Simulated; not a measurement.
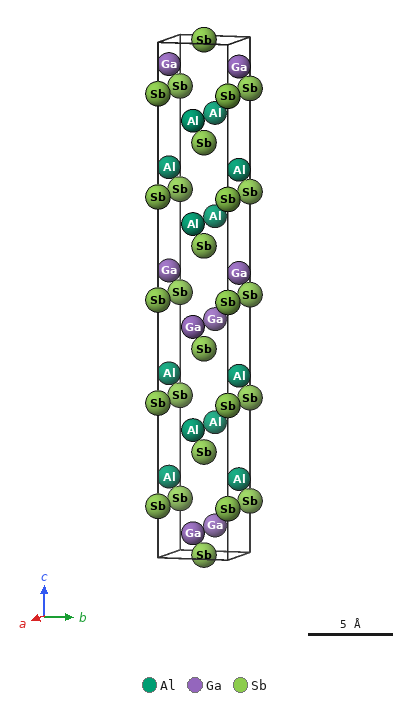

The starting structure (spheres-only view of the cell 2 times as large as that of the calculation, set on its symmetry axes, seen slightly off an axis). An atom can appear more than once, as a periodic image.

## Al₃Ga₂Sb₅: geometry relaxation

The run: geometry relaxation of Al₃Ga₂Sb₅ (I-4m2, 10 atoms in the cell). Method and program: DFT PBE, scalar-relativistic, plane waves, PAW, no spin polarisation.

The structure was made by a generator, so it may or may not be a known phase.

### What the program printed
```
basis.fft_grid_basis auto: the FFT boxes are laid along the combinations [[1, 0, 1], [0, 1, 1], [0, 0, 1]] of the cell's own vectors, 4.399, 4.399 and 15.856 Å long. The dense box has 30×30×108 points. Along the cell's own vectors, as sized, it would have 108×108×108, 12.96 times as many. Of the 8 symmetry operations that the crystal satisfies within crystal.symmetry.tolerance (time reversal apart; of a slab, those that keep its plane) the dense box along the cell's own vectors carries 8, and the one as laid loses 6 of those. basis.fft_grid_basis: typed keeps the cell's own vectors: state it where this run's energies or levels are differenced outside the engine with another run's, or held beside a run that keeps those vectors.
Engine: dft, x86_64-unknown-linux-gnu
Pseudopotentials: kind: paw
Pseudopotential: Al, paw, valence charge 3, recommended cutoff 420 eV (normal), Al.paw
Pseudopotential: Ga, paw, valence charge 13, recommended cutoff 420 eV (normal), Ga.paw
Pseudopotential: Sb, paw, valence charge 15, recommended cutoff 420 eV (normal), Sb.paw
Functional definition: PBE
  parameter kappa = 0.804
  parameter beta = 0.06672455060314922
  exchange = pbe_x(kappa = kappa, mu = beta*pi^2/3)
  correlation = pbe_c(beta = beta)
Crystal: 10 atoms, lattice volume = 300.895 Å³
Basis set: ecut = 420 eV, 5995 PW (Γ), FFT grids on a1+a3, a2+a3, a3, exchange–correlation on 60×60×216 points (8 copies of the dense FFT grid, shifted against one another)
Bands: 66, of which v1, the nominal top of the filled ones, is band 55 counted from 1 (54 counted from 0)
Symmetry: 8 space group operations
Space group: I-4m2 (ITA 119), of the structure as read, at distance tolerance 6.7e-5 Å
k-points: 163 of 1728 (time reversal used)
Non-local potential: Al, projectors of the file, l = 0: 2, l = 1: 2, l = 2: 1
Non-local potential: Ga, projectors of the file, l = 0: 2, l = 1: 2, l = 2: 3, l = 3: 1
Non-local potential: Sb, projectors of the file, l = 0: 2, l = 1: 2, l = 2: 2, l = 3: 2
PAW form: soft (Blöchl's): semilocal exchange-correlation on the pseudo side does not see the compensation charge
PAW one-centre angular grid: Al, 110 points (default); XC on 64 Gauss nodes
PAW one-centre angular grid: Ga, 590 points (default); XC on 64 Gauss nodes
PAW one-centre angular grid: Sb, 590 points (default); XC on 64 Gauss nodes
Initial density: superposition of atomic densities (neutral atoms: chi_scale 0, normalization atom), corrected by the library's trained network
Initial wavefunctions: pseudopotential atomic-orbital guess
Functional: x = pbe(κ = 0.804, μ = 0.2195149727645171), c = pbe(β = 0.06672455060314922)
SCF iter   1: F=—  HF=-41602.688015 eV  |F-HF|=—  |Δ(HF+E_count)|=         —  Δρ=1.63e-3  dr2=2.63e-2  ethr=1.77e-3  ⟨swp⟩=5.1  Hψ=34948  notcnv=0  defer=1247
preconditioner: auto → Resta (q_TF=auto, 2.307 Å⁻¹)  ε∞=3.4  [insulator: Δε(μ)=0.552 eV  Ē_g=10.783 eV  n_scr=62 (ndim 8)  ℏωp=16.6 eV  f_vac=0.047  ε∞_Penn≈3.4]
SCF iter   2: F=—  HF=-41602.680047 eV  |F-HF|=—  |Δ(HF+E_count)|=   7.97e-3  Δρ=9.58e-4  dr2=6.38e-3  ethr=2.39e-5  ⟨swp⟩=2.5  Hψ=17582  notcnv=0  defer=1467
SCF iter   3: F=—  HF=-41602.679584 eV  |F-HF|=—  |Δ(HF+E_count)|=   4.63e-4  Δρ=4.54e-4  dr2=1.69e-3  ethr=5.80e-6  ⟨swp⟩=2.2  Hψ=13077  notcnv=0  defer=1467
SCF iter   4: F=—  HF=-41602.679863 eV  |F-HF|=—  |Δ(HF+E_count)|=   2.79e-4  Δρ=1.22e-4  dr2=8.34e-5  ethr=1.54e-6  ⟨swp⟩=2.0  Hψ=13525  notcnv=0  defer=1467
SCF iter   5: F=—  HF=-41602.679863 eV  |F-HF|=—  |Δ(HF+E_count)|=   8.66e-8  Δρ=5.91e-5  dr2=1.64e-5  ethr=7.58e-8  ⟨swp⟩=2.1  Hψ=18051  notcnv=0  defer=1131
SCF iter   6: F=—  HF=-41602.679866 eV  |F-HF|=—  |Δ(HF+E_count)|=   2.95e-6  Δρ=2.30e-5  dr2=1.92e-6  ethr=1.49e-8  ⟨swp⟩=2.0  Hψ=18073  notcnv=0  defer=1303
SCF iter   7: F=—  HF=-41602.679868 eV  |F-HF|=—  |Δ(HF+E_count)|=   2.37e-6  Δρ=1.65e-5  dr2=1.05e-6  ethr=1.74e-9  ⟨swp⟩=3.0  Hψ=18734  notcnv=0  defer=1383
SCF iter   8: F=—  HF=-41602.679868 eV  |F-HF|=—  |Δ(HF+E_count)|=   2.90e-8  Δρ=5.41e-6  dr2=1.16e-7  ethr=9.58e-10  ⟨swp⟩=2.0  Hψ=14818  notcnv=0  defer=1409
SCF iter   9: F=-41602.679868 eV  HF=-41602.679868 eV  |F-HF|=2.47e-9  |Δ(HF+E_count)|=   9.56e-8  Δρ=1.09e-6  dr2=6.49e-9  ethr=9.09e-11  ⟨swp⟩=14.2  Hψ=51790  notcnv=0
SCF 1 converged in 9 iterations: F = -41602.679868 eV  dr2 = 6.49e-9
  greatest PAW one-centre occupation: 0.995 electrons in one spin orbital (limit 2), on the Sb atom at site 6 (counted from 0), in its partial waves of l = 2
relax step   1: F+E_penalty+E_count = -41602.67986825 eV  Δ(F+E_penalty+E_count) = +0.000e0 eV  max|allowed force component| = 6.806e-4 eV/Å  Δτ_max = 0.0000 Å  P = -0.000 GPa  Ω = 300.895 Å³  (9 SCF iters, dr2 threshold 1.00e-7 eV, accepted)
Initial density: handed on by an earlier stage of this run
Initial wavefunctions: pseudopotential atomic-orbital guess (no wavefunctions were taken with the density)
iter 1 solved again at ethr=3.27e-7 eV; its pass at ethr=3.10e-3 eV (dr2=3.60e-4 eV) is discarded
SCF iter   1: F=—  HF=-41602.679971 eV  |F-HF|=—  |Δ(HF+E_count)|=         —  Δρ=1.93e-6  dr2=1.22e-8  ethr=3.27e-7  ⟨swp⟩=3.1  Hψ=61536  notcnv=0  defer=1467
eigensolver tolerance schedule: the retry pair's looser diagonalisation over-reported the residual by 29543.56 of it (diagonalisation noise at an unbounded share of the residual, at the tolerance the schedule requests for it); recorded, not acted on — ethr = c·dr2/N_el stays at c = 1.0e-1
preconditioner: auto → Resta (q_TF=auto, 2.307 Å⁻¹)  ε∞=3.4  [insulator: Δε(μ)=0.557 eV  Ē_g=10.794 eV  n_scr=62 (ndim 8)  ℏωp=16.6 eV  f_vac=0.037  ε∞_Penn≈3.4]
SCF iter   2: F=—  HF=-41602.679868 eV  |F-HF|=—  |Δ(HF+E_count)|=   1.03e-4  Δρ=8.49e-7  dr2=5.40e-9  ethr=1.11e-11  ⟨swp⟩=4.5  Hψ=30526  notcnv=0  defer=1283
SCF iter   3: F=—  HF=-41602.679868 eV  |F-HF|=—  |Δ(HF+E_count)|=   1.11e-9  Δρ=5.65e-7  dr2=1.79e-9  ethr=4.91e-12  ⟨swp⟩=2.0  Hψ=11549  notcnv=0  defer=1283
SCF iter   4: F=—  HF=-41602.679868 eV  |F-HF|=—  |Δ(HF+E_count)|=   2.21e-9  Δρ=2.28e-7  dr2=8.36e-10  ethr=1.62e-12  ⟨swp⟩=2.0  Hψ=13200  notcnv=0  defer=1283
SCF iter   5: F=—  HF=-41602.679868 eV  |F-HF|=—  |Δ(HF+E_count)|=  4.80e-10  Δρ=1.29e-7  dr2=9.45e-11  ethr=1.00e-12  ⟨swp⟩=2.0  Hψ=12774  notcnv=0  defer=1283
SCF iter   6: F=—  HF=-41602.679868 eV  |F-HF|=—  |Δ(HF+E_count)|=  6.55e-11  Δρ=1.10e-7  dr2=4.42e-11  ethr=1.00e-12  ⟨swp⟩=1.4  Hψ=10032  notcnv=0  defer=1283
SCF iter   7: F=—  HF=-41602.679868 eV  |F-HF|=—  |Δ(HF+E_count)|=  1.46e-11  Δρ=6.80e-8  dr2=1.64e-11  ethr=1.00e-12  ⟨swp⟩=1.0  Hψ=9941  notcnv=0  defer=1283
SCF iter   8: F=-41602.679868 eV  HF=-41602.679868 eV  |F-HF|=0.00e0  |Δ(HF+E_count)|=  7.28e-12  Δρ=2.88e-8  dr2=2.98e-12  ethr=1.00e-12  ⟨swp⟩=14.4  Hψ=61841  notcnv=0
SCF 2 converged in 8 iterations: F = -41602.679868 eV  dr2 = 2.98e-12
relax step   2: F+E_penalty+E_count = -41602.67986826 eV  Δ(F+E_penalty+E_count) = -4.628e-9 eV  max|allowed force component| = 6.765e-4 eV/Å  Δτ_max = 0.0000 Å  P = -0.000 GPa  Ω = 300.895 Å³  stress off target by 5.57e-4 GPa  SCF on the basis re-selected at this cell (its energy is not comparable with the rows above)  (8 SCF iters)
```

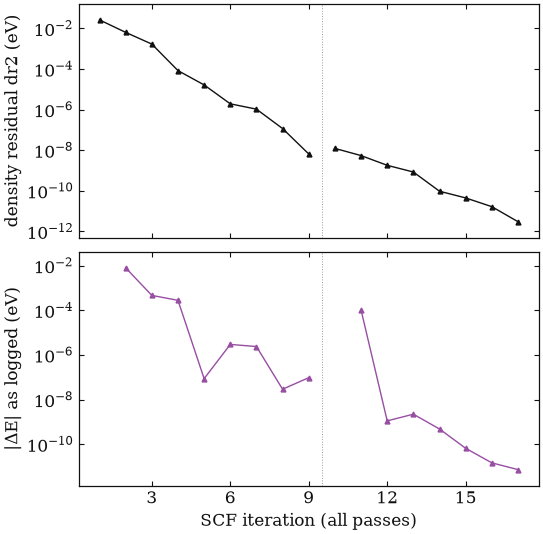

Convergence of the self-consistent field: density residual dr2 and size of the energy change against the SCF iteration. The dotted lines part the SCF passes of the relaxation: geometry steps, rejected trials and re-solves on a re-selected basis. The passes take 9 and 8 iterations.

```
basis re-selected at this cell: Δ(F+E_penalty+E_count) = -4.628e-9 eV, ΔP = +0.000 GPa vs the last step (what re-selecting the basis moved, of the pressure what is left beyond the Pulay correction that the steps carried, after the strain that the cell walked since its last selection, with what the two solves' SCF thresholds leave and, on support functions, any second-order correction that the steps lacked; it is no measure of the basis error at this ecutwfc). This SCF's stress stands 5.57e-4 GPa from its target on what of the cell is left free (relax.cell.stress_tol is 1.00e-2 GPa) and its largest allowed force component is 6.76e-4 eV/Å (relax.f_tol is 1.00e-3 eV/Å): within both
SCF converged after 8 iterations
Free energy (F): -41602.679868 eV
Harris-Foulkes:  -41602.679868 eV  (|F-HF|=0.00e0)
Internal energy: -41602.679868 eV  (E = F + TS)
E sigma→0 (E₀):  -41602.679868 eV
Fermi energy:    6.316121 eV
--- Per-component energies (eV) ---
  E_band       = -1197.619540
  E_kinetic    = 1330.486632
  E_local      = -15945.668101  (includes V_loc(G=0)·N_el)
  E_nonlocal   = 2696.336243
  E_hartree    = 7358.975245
  E_xc         = -944.824045
  E_vxc        = -677.965015  (∫ρ·V_xc dr)
  E_paw        = -28263.499767  (= ΣΔE_a)
  E_vpaw       = -3318.759583  (= ΣTr[D̂ρ^β])
  E_aug_tail   = -0.000254  (compensation charges beyond the density's cutoff)
  E_ewald      = -7834.485821
  E_smearing   = -0.000000  (= −TS)
  E_closure    = -0.000000  (closes the sum)
  Σ components = -41602.679868   (vs F -41602.679868, Δ=0.00e0)
--- Forces (eV/Å), atoms counted from 1 ---
  atom   1  Al    -0.00000000    -0.00000000     0.00067649
  atom   2  Al    -0.00000000     0.00000000     0.00000000
  atom   3  Al    -0.00000000     0.00000000    -0.00067649
  atom   4  Ga    -0.00000000     0.00000000     0.00005684
  atom   5  Ga    -0.00000000     0.00000000    -0.00005684
  atom   6  Sb     0.00000000     0.00000000     0.00028277
  atom   7  Sb    -0.00000000    -0.00000000    -0.00000000
  atom   8  Sb     0.00000000     0.00000000    -0.00028277
  atom   9  Sb     0.00000000    -0.00000000     0.00003103
  atom  10  Sb     0.00000000     0.00000000    -0.00003103
  max |Σ_I F_I| component: 3.47e-17 eV/Å
--- Stress (GPa, compression-positive) ---
        0.000081       0.000000      -0.000000
        0.000000       0.000081       0.000000
       -0.000000       0.000000      -0.000557
  P = ⅓ Tr σ = -0.0001 GPa (-0.001 kbar)
--- Band table (eV; the first three rows and the last of 163) ---
  k-point 0: bands = ["-22.1800", "-22.1756", "-22.1756", "-22.1626", "-22.1618", "-22.0792", "-22.0792", "-22.0791", "-22.0791", "-22.0586", "-22.0586", "-22.0533", "-22.0533", "-22.0486", "-22.0486", "-21.9885", "-21.9874", "-21.9863", "-21.9863", "-21.9837", "-21.9837", "-21.9711", "-21.9704", "-21.9684", "-21.9673", "-8.4481", "-8.4285", "-8.4136", "-8.4136", "-8.4026", "-8.4026", "-8.3841", "-8.3789", "-8.3758", "-8.3744", "-4.4900", "-3.9707", "-3.9407", "-2.8297", "-2.7269", "0.6880", "1.2375", "3.3833", "3.6188", "4.2078", "4.2078", "4.2400", "4.2400", "5.2049", "5.2049", "5.2297", "5.2297", "6.3051", "6.3161", "6.3161", "6.8726", "7.3528", "7.6011", "7.9541", "8.0551", "8.2377", "8.2576", "9.2790", "9.2790", "9.2801", "9.3027"]
  k-point 1: bands = ["-22.1796", "-22.1757", "-22.1756", "-22.1625", "-22.1619", "-22.0793", "-22.0793", "-22.0788", "-22.0788", "-22.0587", "-22.0587", "-22.0534", "-22.0534", "-22.0484", "-22.0484", "-21.9881", "-21.9871", "-21.9864", "-21.9862", "-21.9840", "-21.9838", "-21.9709", "-21.9703", "-21.9685", "-21.9674", "-8.4471", "-8.4275", "-8.4155", "-8.4130", "-8.4035", "-8.4032", "-8.3833", "-8.3787", "-8.3761", "-8.3749", "-4.4038", "-3.8962", "-3.8663", "-2.7979", "-2.6970", "0.6596", "1.2212", "3.0449", "3.2591", "3.9490", "3.9742", "4.1436", "4.1754", "4.8828", "4.9201", "5.2259", "5.4681", "5.5475", "6.0254", "6.0326", "7.7690", "7.8230", "8.0778", "8.3234", "8.4813", "8.6629", "8.6921", "9.0457", "9.2194", "9.2373", "9.6811"]
  k-point 2: bands = ["-22.1785", "-22.1759", "-22.1758", "-22.1622", "-22.1621", "-22.0795", "-22.0795", "-22.0778", "-22.0778", "-22.0589", "-22.0589", "-22.0537", "-22.0537", "-22.0478", "-22.0478", "-21.9871", "-21.9865", "-21.9861", "-21.9857", "-21.9847", "-21.9838", "-21.9705", "-21.9700", "-21.9686", "-21.9678", "-8.4452", "-8.4253", "-8.4201", "-8.4110", "-8.4051", "-8.4041", "-8.3816", "-8.3784", "-8.3769", "-8.3762", "-4.1497", "-3.6797", "-3.6502", "-2.7141", "-2.6196", "0.5697", "1.1606", "2.3873", "2.6047", "3.4786", "3.4896", "3.9975", "4.0810", "4.1139", "4.3290", "4.3314", "5.4450", "5.4577", "5.7253", "5.7303", "8.1279", "8.6194", "8.6479", "8.9912", "9.1632", "9.2721", "9.3918", "9.5092", "9.8672", "9.8765", "10.4735"]
  k-point 162: bands = ["-22.1799", "-22.1756", "-22.1756", "-22.1626", "-22.1618", "-22.0792", "-22.0792", "-22.0791", "-22.0791", "-22.0586", "-22.0586", "-22.0533", "-22.0533", "-22.0486", "-22.0486", "-21.9885", "-21.9874", "-21.9863", "-21.9863", "-21.9837", "-21.9837", "-21.9711", "-21.9704", "-21.9684", "-21.9673", "-8.4481", "-8.4285", "-8.4136", "-8.4136", "-8.4026", "-8.4026", "-8.3841", "-8.3789", "-8.3758", "-8.3744", "-4.4414", "-4.2315", "-3.4453", "-3.3779", "-2.4302", "0.3894", "2.0908", "2.1921", "4.0899", "4.0899", "4.5985", "4.5985", "4.6295", "4.6295", "4.7823", "5.2292", "5.8361", "5.8361", "6.0064", "6.0064", "7.4779", "7.4869", "7.7171", "7.7266", "7.9643", "8.4393", "8.8427", "8.8645", "8.9908", "8.9988", "9.7698"]
--- Relaxed structure (1 steps of the walk, 1 accepted, 1 SCFs on fresh bases) ---
  F+E_penalty+E_count = -41602.67986826 eV   max|allowed force component| = 6.765e-4 eV/Å   (the final SCF, on the basis selected at the relaxed cell)
  cell:  # Å, volume = 300.8951 Å³
    - [-2.1995570586, 2.1995570586, 15.5483615269]
    - [2.1995570586, -2.1995570586, 15.5483615269]
    - [2.1995570586, 2.1995570586, -15.5483615269]
  atoms:
    - { symbol: Al, position: [0.149789629, 0.649789629, 0.5] }
    - { symbol: Al, position: [0.75, 0.25, 0.5] }
    - { symbol: Al, position: [0.35021037099999996, 0.850210371, 0.5] }
    - { symbol: Ga, position: [0.5498052445, 0.04980524450000004, 0.5] }
    - { symbol: Ga, position: [0.9501947554999999, 0.45019475549999993, 0.5] }
    - { symbol: Sb, position: [0.9001843393, 0.9001843393, 0.0] }
    - { symbol: Sb, position: [0.5, 0.5, 0.0] }
    - { symbol: Sb, position: [0.0998156607, 0.0998156607, 0.0] }
    - { symbol: Sb, position: [0.6999048083, 0.6999048083, 0.0] }
    - { symbol: Sb, position: [0.3000951917, 0.3000951917, 0.0] }
```

### Trajectory as extended XYZ (Å, eV, eV/Å), 2 frames, from step=1 to step=2
```
10
Lattice="-2.1996 2.1996 15.5484 2.1996 -2.1996 15.5484 2.1996 2.1996 -15.5484" Properties=species:S:1:pos:R:3:forces:R:3 step=1 energy=-41602.67987 pressure_GPa=-0.00
Al    2.1996    0.0000    4.6580    0.0000   0.0000   0.0007
Al    0.0000    2.1996    7.7742    0.0000   0.0000   0.0000
Al    2.1996    0.0000   10.8904    0.0000   0.0000  -0.0007
Ga    0.0000    2.1996    1.5488    0.0000   0.0000   0.0001
Ga    0.0000    2.1996   13.9996    0.0000   0.0000  -0.0001
Sb    0.0000    0.0000   27.9928    0.0000   0.0000   0.0003
Sb    0.0000    0.0000   15.5484    0.0000   0.0000   0.0000
Sb    0.0000    0.0000    3.1039    0.0000   0.0000  -0.0003
Sb    0.0000    0.0000   21.7647    0.0000   0.0000   0.0000
Sb    0.0000    0.0000    9.3320    0.0000   0.0000   0.0000
10
Lattice="-2.1996 2.1996 15.5484 2.1996 -2.1996 15.5484 2.1996 2.1996 -15.5484" Properties=species:S:1:pos:R:3:forces:R:3 step=2 energy=-41602.67987 pressure_GPa=-0.00
Al    2.1996    0.0000    4.6580    0.0000   0.0000   0.0007
Al    0.0000    2.1996    7.7742    0.0000   0.0000   0.0000
Al    2.1996    0.0000   10.8904    0.0000   0.0000  -0.0007
Ga    0.0000    2.1996    1.5488    0.0000   0.0000   0.0001
Ga    0.0000    2.1996   13.9996    0.0000   0.0000  -0.0001
Sb    0.0000    0.0000   27.9928    0.0000   0.0000   0.0003
Sb    0.0000    0.0000   15.5484    0.0000   0.0000   0.0000
Sb    0.0000    0.0000    3.1039    0.0000   0.0000  -0.0003
Sb    0.0000    0.0000   21.7647    0.0000   0.0000   0.0000
Sb    0.0000    0.0000    9.3320    0.0000   0.0000   0.0000
```

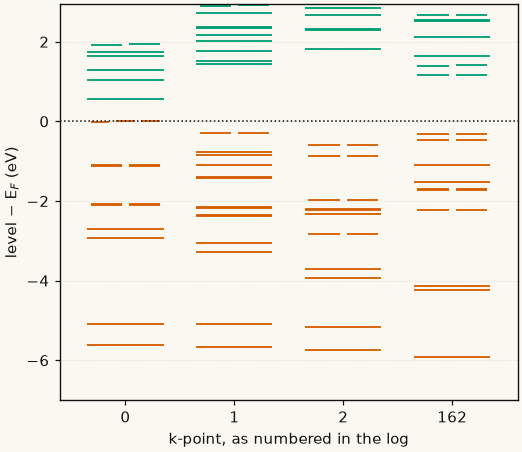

Kohn–Sham levels near the Fermi level (dotted) at the few k-points that the log prints; levels within 0.02 eV of each other stand side by side. Among these points the highest filled and lowest empty levels are 0.56 eV apart, which is the gap on the mesh.

This output came from the following input.

### Input
```yaml
crystal:
  lattice:
    - [-2.1995570586, 2.1995570586, 15.5483615269]
    - [2.1995570586, -2.1995570586, 15.5483615269]
    - [2.1995570586, 2.1995570586, -15.5483615269]
  atoms:
    - { symbol: Al, position: [0.149789629, 0.649789629, 0.5] }
    - { symbol: Al, position: [0.75, 0.25, 0.5] }
    - { symbol: Al, position: [0.350210371, 0.850210371, 0.5] }
    - { symbol: Ga, position: [0.5498052445, 0.0498052445, 0.5] }
    - { symbol: Ga, position: [0.9501947555, 0.4501947555, 0.5] }
    - { symbol: Sb, position: [0.9001843393, 0.9001843393, 0.0] }
    - { symbol: Sb, position: [0.5, 0.5, 0.0] }
    - { symbol: Sb, position: [0.0998156607, 0.0998156607, 0.0] }
    - { symbol: Sb, position: [0.6999048083, 0.6999048083, 0.0] }
    - { symbol: Sb, position: [0.3000951917, 0.3000951917, 0.0] }
basis:
  ecutwfc: 420
kpoints:
  mp_grid: { grid: [12, 12, 12] }
hamiltonian:
  xc: pbe
scf:
  occupations: { method: fixed }
output:
  forces: true
  stress: true
  eigenvalues: true
relax:
  adjacent_minimum: "off"
  f_tol: 0.001
  max_steps: 60
  cell: { stress_tol: 0.01 }
```

Command:
```bash
dft run input.yaml --threads 4 --pin off --max-ram 8192MiB --backend cpu --events-out ev --progress --plain --runs-dir out
```

### Key numbers

```csv
quantity,value
outcome,converged
space group (tolerance 0.01 Å),I-4m2 (119)
electrons treated,110
free energy,−41602.6799 eV
Fermi energy,6.316 eV
gap on the k-point mesh,0.56 eV
pressure,0.00 GPa
final volume,300.90 Å³
largest force (length of the vector) at the end,0.001 eV/Å
final cell,"a = 15.856 Å, b = 15.856 Å, c = 15.856 Å, α = 164.05°, β = 164.05°, γ = 22.63°"
hardware,"4 threads of Intel Xeon @ 2.80GHz (Skylake/Cascade Lake), 24 GiB of memory available, shared host"
wall time,2.3 min (CPU time 8.9 min)
peak memory,2.3 GiB
```
